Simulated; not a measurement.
## Geometry relaxation, with input and output: PH₂

- system: PH₂, multiplicity 2
- method: B3LYP/def2-SVP, UKS

Figures and captions count atoms from 1; the log counts them from 0 in places.

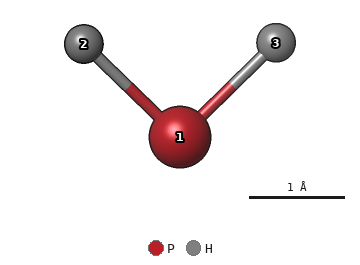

The structure as given in the input (ball-and-stick view, seen at a tilt; atoms are numbered from 1 in the order of the input). Bond lengths as drawn: H–P 1.42 Å.

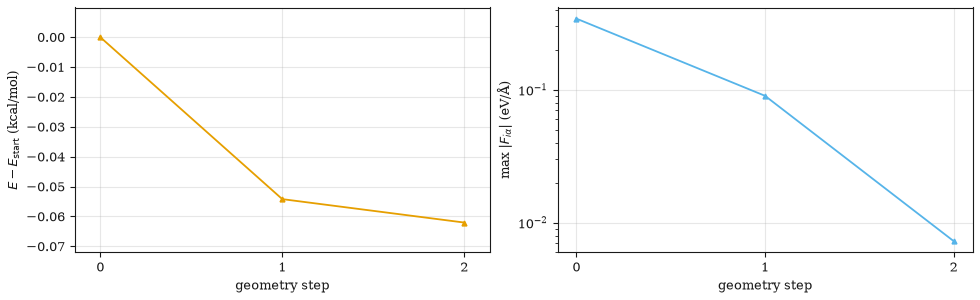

Progress of the relaxation, step by step (the first geometry is step 0 here and step 1 in the log). Over 2 geometry steps the energy falls by 0.06 kcal/mol. The largest force component goes from 0.34 to 0.0073 eV/Å. The largest move after the best rigid fit is that of P1, 0.009 Å. Largest moves by element: P 0.009 Å, H 0.005 Å. Among the contacts that change: P1–H2 1.424 → 1.435 Å. (Atoms are counted from 1 in the order of the input.)

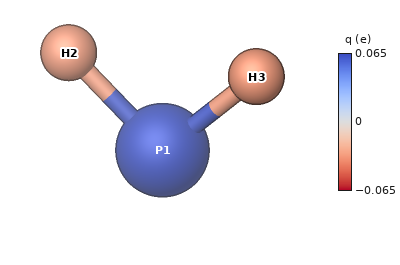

Mulliken charges, as the colour of each atom (ball-and-stick view, seen at a tilt; atoms are numbered from 1 in the order of the input). By element: P +0.06 and H −0.03 e.

The input and output of the run follow.

**The input**
```yaml
crystal:
  periodic: [false, false, false]
  atoms:
    - {symbol: P, position_ang: [-0.942200, -0.834900, 1.277600]}
    - {symbol: H, position_ang: [-0.305900, -1.590900, 2.302600]}
    - {symbol: H, position_ang: [-1.612000, -1.984300, 0.770600]}
basis:
  gaussian:
    orbitals: def2-SVP
magnetization:
  spin_polarized: true
  initial_magnetization: 1
hamiltonian:
  xc: {name: B3LYP}
relax: {}
```

Launched with:
```bash
dft run in.yaml --threads 1 --pin off --max-ram 3480MiB --events-out events.jsonl --progress --plain --runs-dir runs
```

**Log**
```
The last accepted step is kept in runs//last_step.txt (removed where the run ends without a failure and the disk answers)
Functional definition: B3LYP
  name "B3LYP"
  parameter a0 = 0.2
  parameter ax = 0.72
  parameter ac = 0.81
  exchange = (1 - a0 - ax)*slater_x + ax*b88_x + a0*exact_x
  correlation = (1 - ac)*vwn_rpa_c + ac*lyp_c
282 factors; integrals over basis functions are off by at most 2.2e-4 eV
mean field evaluation 1: about -9317.4503 eV, gradient 4.8e0 eV
mean field evaluation 2: about -9317.6055 eV, gradient 2.3e0 eV
mean field evaluation 4: about -9317.6400 eV, gradient 1.1e-1 eV
mean field evaluation 8: about -9317.6395 eV, gradient 1.1e-3 eV
mean field -9317.63954197 eV, -342.4169374444 hartree, gradient 2.4e-5 eV, S^2 0.753772; 0 other end points of the search recorded, 0 dependent functions left out
the calculation of the forces begins
reference -9317.63968249 eV, -342.4169426084 hartree; 9, 8 occupied and 19, 20 virtual orbitals, 282 factors
relax step   1: F+E_penalty+E_count = -9317.63954197 eV  Δ(F+E_penalty+E_count) = +0.000e0 eV  max|allowed force component| = 3.428e-1 eV/Å  Δτ_max = 0.0000 Å  (23 SCF iters, accepted)
these checks for a lower state are left out or cut short: starts, cluster_reference, orbital_swaps, neighbouring_geometries, increment
282 factors; integrals over basis functions are off by at most 2.2e-4 eV
mean field evaluation 16: about -9317.6419 eV, gradient 6.6e-3 eV
mean field -9317.64189203 eV, -342.4170238075 hartree, gradient 2.0e-5 eV, S^2 0.753789; 0 other end points of the search recorded, 0 dependent functions left out
the calculation of the forces begins
reference -9317.64203268 eV, -342.4170289764 hartree; 9, 8 occupied and 19, 20 virtual orbitals, 282 factors
relax step   2: F+E_penalty+E_count = -9317.64189203 eV  Δ(F+E_penalty+E_count) = -2.350e-3 eV  max|allowed force component| = 8.999e-2 eV/Å  Δτ_max = 0.0085 Å  (22 SCF iters, accepted)
these checks for a lower state are left out or cut short: starts, cluster_reference, orbital_swaps, neighbouring_geometries, increment
282 factors; integrals over basis functions are off by at most 2.3e-4 eV
mean field -9317.64223166 eV, -342.4170362889 hartree, gradient 1.9e-5 eV, S^2 0.753798; 0 other end points of the search recorded, 0 dependent functions left out
the calculation of the forces begins
reference -9317.64237249 eV, -342.4170414641 hartree; 9, 8 occupied and 19, 20 virtual orbitals, 282 factors
relax step   3: F+E_penalty+E_count = -9317.64223166 eV  Δ(F+E_penalty+E_count) = -3.396e-4 eV  max|allowed force component| = 7.261e-3 eV/Å  Δτ_max = 0.0057 Å  (20 SCF iters, accepted)
282 factors; integrals over basis functions are off by at most 2.3e-4 eV
mean field evaluation 32: about -9317.6426 eV, gradient 1.1e-1 eV
mean field -9317.64223166 eV, -342.4170362889 hartree, gradient 1.9e-5 eV, S^2 0.753798; 1 other end points of the search recorded, 0 dependent functions left out
the calculation of the forces begins
reference -9317.64237249 eV, -342.4170414641 hartree; 9, 8 occupied and 19, 20 virtual orbitals, 282 factors
Total energy: -9317.64237249 eV, -342.4170414641 hartree
Atom 0 at    -0.942033    -0.826496     1.275339 Å, force    -0.000043    -0.001814     0.000479 eV/Å
Atom 1 at    -0.303955    -1.594477     2.306105 Å, force    -0.005967    -0.000905    -0.007261 eV/Å
Atom 2 at    -1.614112    -1.989127     0.769356 Å, force     0.006010     0.002719     0.006782 eV/Å
Dipole moment:    -0.002501    -0.142050     0.038612 e Å
```

**Trajectory as extended XYZ (Å, eV, eV/Å), 3 frames, from step=1 to step=3**
```
3
Properties=species:S:1:pos:R:3:forces:R:3 step=1 energy=-9317.63954
P    -0.9422   -0.8349    1.2776    0.0068   0.3428  -0.0922
H    -0.3059   -1.5909    2.3026    0.0837  -0.1446   0.1481
H    -1.6120   -1.9843    0.7706   -0.0905  -0.1982  -0.0559
3
Properties=species:S:1:pos:R:3:forces:R:3 step=2 energy=-9317.64189
P    -0.9420   -0.8267    1.2754    0.0019   0.0900  -0.0241
H    -0.3076   -1.5955    2.3018    0.0417  -0.0319   0.0620
H    -1.6105   -1.9879    0.7736   -0.0436  -0.0581  -0.0379
3
Properties=species:S:1:pos:R:3:forces:R:3 step=3 energy=-9317.64223
P    -0.9420   -0.8265    1.2753    0.0000  -0.0018   0.0005
H    -0.3040   -1.5945    2.3061   -0.0060  -0.0009  -0.0073
H    -1.6141   -1.9891    0.7694    0.0060   0.0027   0.0068
```

**Results in brief**

| quantity | value |
| --- | --- |
| outcome | converged |
| total energy | −342.417041 hartree |
| basis functions | 28 |
| largest force | 0.009 eV/Å |
| ⟨S²⟩ | 0.754 |
| SCF solution under orbital rotations | stable |
| dipole moment | 0.71 D |
| hardware | 1 thread of Arm Neoverse V1, 24 GiB of memory available, shared host |
| wall time | 1.9 s |
| peak memory | 0.086 GiB |
